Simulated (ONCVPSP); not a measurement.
Pseudopotential generation, with input and output: Cl

System: chlorine (Cl, Z = 17), core [Ne], reference valence 3s1.5 3p5.5, valence charge 7.
Method: ONCV potential, PBE, scalar-relativistic, made with ONCVPSP 4.0.1.

**Input**
```
# ATOM AND REFERENCE CONFIGURATION
# atsym  z   nc   nv     iexc    psfile
  Cl 17.00    3    2        4      upf
#
#   n    l    f
    1    0    2.00
    2    0    2.00
    2    1    6.00
    3    0    1.50
    3    1    5.50
#
# PSEUDOPOTENTIAL AND OPTIMIZATION
# lmax
    1
#
#   l,   rc,      ep,       ncon, nbas, qcut
    0    1.10    0.00    4    9    7.20
    1    1.05    0.00    4    7    8.90
#
# LOCAL POTENTIAL
# lloc, lpopt,  rc(5),   dvloc0
    1    5    1.05    0.00
#
# VANDERBILT-KLEINMAN-BYLANDER PROJECTORs
# l, nproj, debl
    0    2    1.00
    1    0    0.70
#
# MODEL CORE CHARGE
# icmod, fcfact, rcfact
    3    5.25    1.75
#
# LOG DERIVATIVE ANALYSIS
# epsh1, epsh2, depsh
   -2.00    5.00    0.02
#
# OUTPUT GRID
# rlmax, drl
    6.00    0.01
#
# TEST CONFIGURATIONS
# ncnf
    4
# nvcnf
#   n    l    f
    2
    3    0    2.00
    3    1    5.00
#
    2
    3    0    2.00
    3    1    4.00
#
    2
    3    0    2.00
    3    1    3.00
#
    2
    3    0    1.00
    3    1    6.00
#
```

Hardware: 1 CPU thread, shared host.

Launched with:
```bash
oncvpsp.x < Cl.dat > Cl.out
```

**The program's output (extracts)**
```
ONCVPSP  (Optimized Norm-Conservinng Vanderbilt PSeudopotential)
scalar-relativistic version 4.0.1

#   n    l    f        energy (Ha)
    1    0    2.00    -1.0113440E+02
    2    0    2.00    -9.3118291E+00
    2    1    6.00    -7.0673283E+00
    3    0    1.50    -7.7266136E-01
    3    1    5.50    -3.2601107E-01

Reference configufation results
  iterations    23
  all-electron total energy (Ha)   -4.61210504D+02

Begin loop to  construct optimized pseudo wave functions
and semi-local pseudopoentials for all angular momenta

   Wellstate for l =  0  n =  4
     eigenvalue =   0.2273
     asymptotic potential =   0.7273
     half-point radius =  5.2960

Calculating optimized projector #   1

 for l=   0

    Fraction of norm inside rc  0.232119
    Optimizing pswf for qcut=   7.20 a_B^-1,  ecut=  25.91 Ha
    Residual kinetic energy error=  3.39D-04 Ha

    Energy error per electron        Cutoff
         Ha          eV             Ha
         0.01000     0.27211       11.27
         0.00100     0.02721       15.87
         0.00010     0.00272      126.69
         0.00001     0.00027      201.26

Calculating optimized projector #   2

 for l=   0

    Fraction of norm inside rc  0.046277
    Optimizing pswf for qcut=   7.20 a_B^-1,  ecut=  25.91 Ha
    Residual kinetic energy error=  9.18D-05 Ha

    Energy error per electron        Cutoff
         Ha          eV             Ha
         0.01000     0.27211       10.47
         0.00100     0.02721       16.85
         0.00010     0.00272       25.41
         0.00001     0.00027      233.88

Calculating optimized projector #   1

 for l=   1

    Fraction of norm inside rc  0.133732
    Optimizing pswf for qcut=   8.90 a_B^-1,  ecut=  39.64 Ha
    Residual kinetic energy error=  1.30D-03 Ha

    Energy error per electron        Cutoff
         Ha          eV             Ha
         0.01000     0.27211        7.86
         0.00100     0.02721       43.53
         0.00010     0.00272      126.40
         0.00001     0.00027      176.09

Construct Vanderbilt / Kleinmman-Bylander projectors

B matrix Hermiticity error, ll=   0
   1   2    4.3962E-05

  Orthonormal projector coefficients -1.8658E+01  3.6520E+00

Model core correction analysis
  based on d2Exc/dn_idn_j

d2excae - all-electron derivatives

   -3.579917D-02   -2.956423D-02
   -2.956502D-02   -2.716986D-02

d2excps - pseudofunction derivatives with no core correction

   -3.785239D-02   -3.094347D-02
   -3.094478D-02   -2.814967D-02

rms 2nd derivative error    1.498479E-03

rmatch, rhocmatch    0.8346    2.8322

Teter function model core charge with specified parameters

d2excps - pseudofunction derivatives with core correction

   -2.990606D-02   -2.570231D-02
   -2.570256D-02   -2.457401D-02

rms 2nd derivative error    4.221976E-03

Pseudoatom total energy  -14.895703

Diagnostic tests using Vanderbilt-Kleinman-Bylander pseudopotentials
  1 or more projectors used as specified by nproj input data

   l    rcore       rmatch      e in        delta e   norm test  slope test

   0   1.1055163   1.1390821  -0.7726614  -0.0000021   1.0000590   1.0000313
   0   1.1055163   1.1390821   0.2273386   0.0000252   1.0001804   1.0001804

   1   1.0538560   1.0858534  -0.3260111   0.0000125   1.0000207   1.0000187

 Testing for bound ghosts
   n   l    E NL Schr. Eq   E Basis Diag.   E Cutoff

       0                       -6.803181    283.28  WARNING - GHOST(-)
   1   0       -0.772663       -0.741872    283.28

 Testing for highly-localized positive-energy ghosts
       l    <radius>/rc     E Basis Diag.   E Cutoff

Test configuration 0

   n   l     f        eae           eps        diff
   1   0  2.0000 -101.13439583
   2   0  2.0000   -9.31182911
   2   1  6.0000   -7.06732831
   3   0  1.5000   -0.77266136   -0.77266345   -2.09D-06
   3   1  5.5000   -0.32601107   -0.32599857    1.25D-05

    Total energies and differences
      AE_ref= -4.61210504D+02  AE_tst= -4.61210504D+02  dif=  0.00D+00
      PS_ref= -1.48957034D+01  PS_tst= -1.48957034D+01  dif=  7.11D-15
      PSP excitation error= -7.11D-15

Test configuration 1

   n   l     f        eae           eps        diff
   1   0  2.0000 -101.10868280
   2   0  2.0000   -9.28644538
   2   1  6.0000   -7.04225176
   3   0  2.0000   -0.76041725   -0.76036212    5.51D-05
   3   1  5.0000   -0.31586689   -0.31584606    2.08D-05

    Total energies and differences
      AE_ref= -4.61210504D+02  AE_tst= -4.61433302D+02  dif= -2.23D-01
      PS_ref= -1.48957034D+01  PS_tst= -1.51185031D+01  dif= -2.23D-01
      PSP excitation error=  9.43D-07

Test configuration 2

   n   l     f        eae           eps        diff
   1   0  2.0000 -101.58997250
   2   0  2.0000   -9.75782389
   2   1  6.0000   -7.51474620
   3   0  2.0000   -1.17943899   -1.17918868    2.50D-04
   3   1  4.0000   -0.71388463   -0.71361909    2.66D-04

    Total energies and differences
      AE_ref= -4.61210504D+02  AE_tst= -4.60923400D+02  dif=  2.87D-01
      PS_ref= -1.48957034D+01  PS_tst= -1.46087022D+01  dif=  2.87D-01
      PSP excitation error=  1.03D-04

Test configuration 3

   n   l     f        eae           eps        diff
   1   0  2.0000 -102.16287788
   2   0  2.0000  -10.31132582
   2   1  6.0000   -8.07035097
   3   0  2.0000   -1.65066312   -1.65062337    3.98D-05
   3   1  3.0000   -1.16439521   -1.16426511    1.30D-04

    Total energies and differences
      AE_ref= -4.61210504D+02  AE_tst= -4.59988241D+02  dif=  1.22D+00
      PS_ref= -1.48957034D+01  PS_tst= -1.36737370D+01  dif=  1.22D+00
      PSP excitation error=  2.96D-04

Test configuration 4

   n   l     f        eae           eps        diff
   1   0  2.0000 -101.15939060
   2   0  2.0000   -9.33659213
   2   1  6.0000   -7.09176892
   3   0  1.0000   -0.78450552   -0.78455522   -4.97D-05
   3   1  6.0000   -0.33585091   -0.33584414    6.77D-06

    Total energies and differences
      AE_ref= -4.61210504D+02  AE_tst= -4.60986679D+02  dif=  2.24D-01
      PS_ref= -1.48957034D+01  PS_tst= -1.46718553D+01  dif=  2.24D-01
      PSP excitation error= -2.32D-05
```

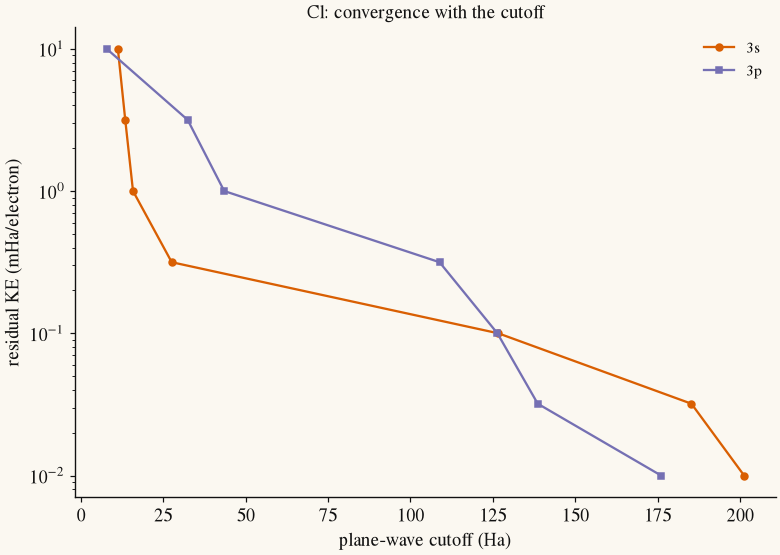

Figure 1. Residual kinetic energy of the pseudo-waves (the first of each channel, and further valence shells) beyond the plane-wave cutoff, as the generator prints it.

- Hardest wave at 1 mHa per electron: 3p, with rc = 1.05 bohr and qcut = 8.9 1/bohr. The optimisation minimises, but can't always remove, the kinetic energy above qcut²/2 = 39.6 Ha, and a larger rc would as a rule soften the wave at some cost in transferability.
- Cutoffs for 1 mHa per electron: 3p: 44 Ha; 3s: 16 Ha.
- Cutoffs for the occupied states: 44 Ha for 1 mHa and 127 Ha for 0.1 mHa per electron. The first is set by 3p. The potential isn't sound: its ghost test gives GHOST(-) flagged for s at -185.1 eV; no localised positive-energy state flagged.

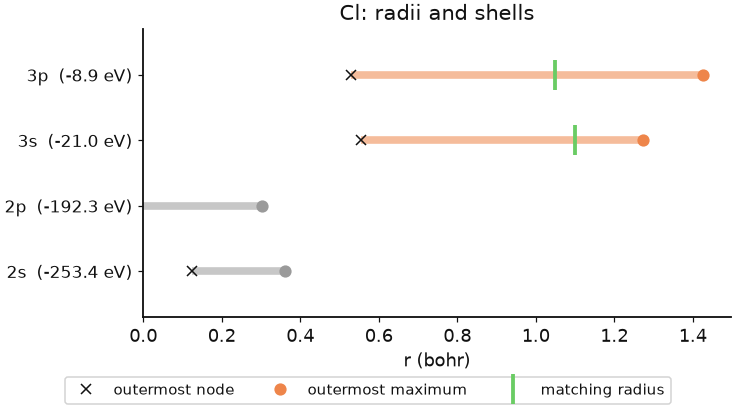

Figure 2. Outer shells of the all-electron reference atom: each bar runs from the outermost node (or the nucleus) to the outermost maximum of u(r); the tick is the radius chosen for the pseudo-wave. Shells without a tick have no pseudo-wave of their own. Levels, nodes and maxima are from ld1.x, scalar-relativistic.

- Radii against the shells: 3s: 1.10 bohr, between node and maximum; 3p: 1.05 bohr, between node and maximum.

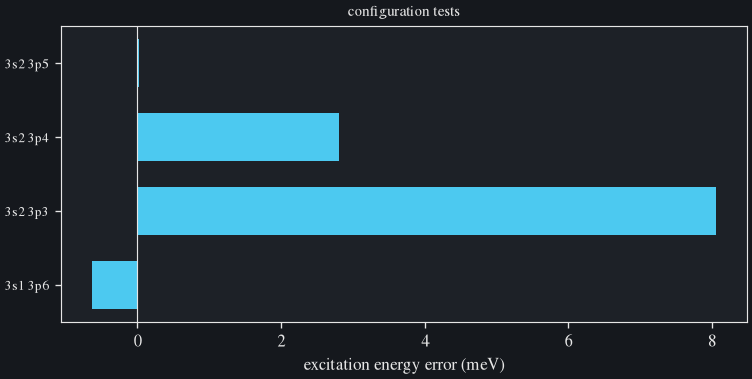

Figure 3. Errors, all-electron minus pseudo, of the energies of valence configurations relative to the unpolarised reference 3s1.5 3p5.5.

- Worst configuration: 3s2 3p3 (charge +2): the error is +8.1 meV on an all-electron energy of +33.26 eV relative to the reference, or 0.024 %.
- Configurations within 10 meV and within 50 meV: 4 and 4 of 4.
- Errors in meV: 3s2 3p5: 0.0; 3s2 3p4: +2.8; 3s2 3p3: +8.1; 3s1 3p6: -0.6.

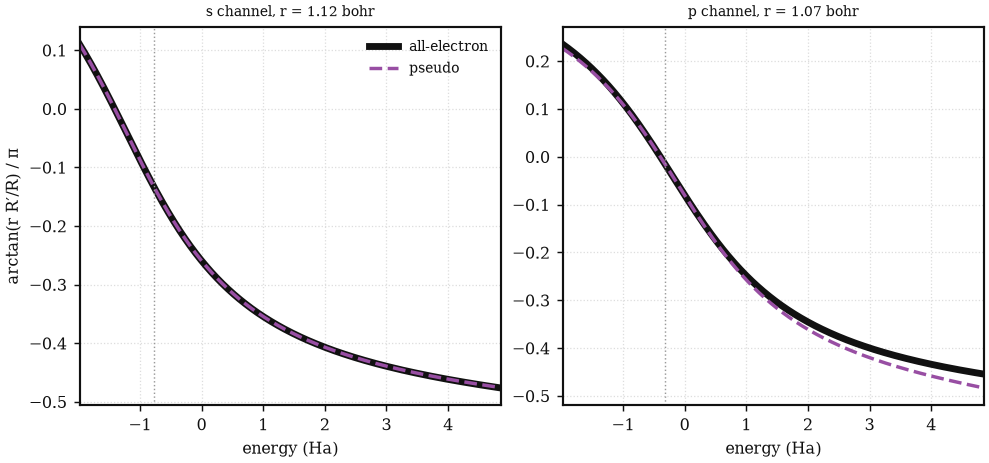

Figure 4. Unwrapped phase arctan(r R′/R) in units of π against energy, all-electron (solid) and pseudo (dashed); the pseudo phase is matched to the all-electron one at the reference energy. Here R(r) is the radial function. The dotted line marks the reference energy of the channel. Not drawn: d: not judged; f: not judged.

- Ghost states: the plot shows none: the two phases stay within 0.10 rad of each other in all channels drawn. The separate test gives: GHOST(-) flagged for s at -185.1 eV; no localised positive-energy state flagged. The bound ghosts lie below the range of the plot.
- Poles, where the radial function vanishes at the test radius: s: all-electron at no energy in the range, pseudo at no energy in the range; p: all-electron at no energy in the range, pseudo at no energy in the range.

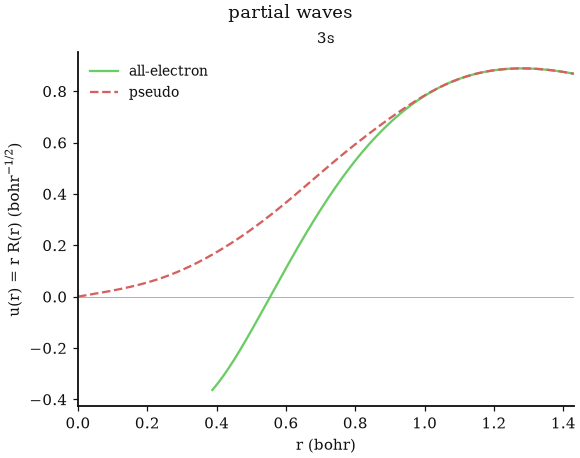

Figure 5. All-electron valence functions (solid) with their pseudo partners (dashed). The innermost oscillations of some all-electron curves aren't drawn. Reference configuration 3s1.5 3p5.5.

- Matching radii: 3s at 1.10 bohr. The curves merge smoothly, so the plot gives these only roughly.
- Nodes of the pseudo-waves: 3s has no node.
- Cutoffs needed: 44 Ha (loose) and 127 Ha (tight), as the cutoffs at which the residual kinetic energy of the hardest occupied pseudo-wave falls to 1 and 0.1 mHa per electron.

**Summary**

- outcome: generated, with a ghost state
- cutoffs needed: 44 Ha and 127 Ha (the cutoffs at which the residual kinetic energy of the hardest occupied pseudo-wave falls to 1 and 0.1 mHa per electron)
- ghost test: GHOST(-) flagged for s at -185.1 eV; no localised positive-energy state flagged
- largest excitation error: +8.1 meV (all-electron minus pseudo) for 3s2 3p3, out of 4 test configurations
- rms error of d²Exc/dni dnj: 1.50 mHa without and 4.22 mHa with the model core
- range over which the phases arctan(r R′/R) at the test radius agree within 0.05 rad (a looser test near the poles than one of phase shifts): s: over the whole range computed; p: up to about 2.1 Ha; d: not judged, local potential alone; f: not judged, local potential alone
- wall time: 2.5 s

**Notes**

The potential has a bound ghost state, so it can't be used as it stands.
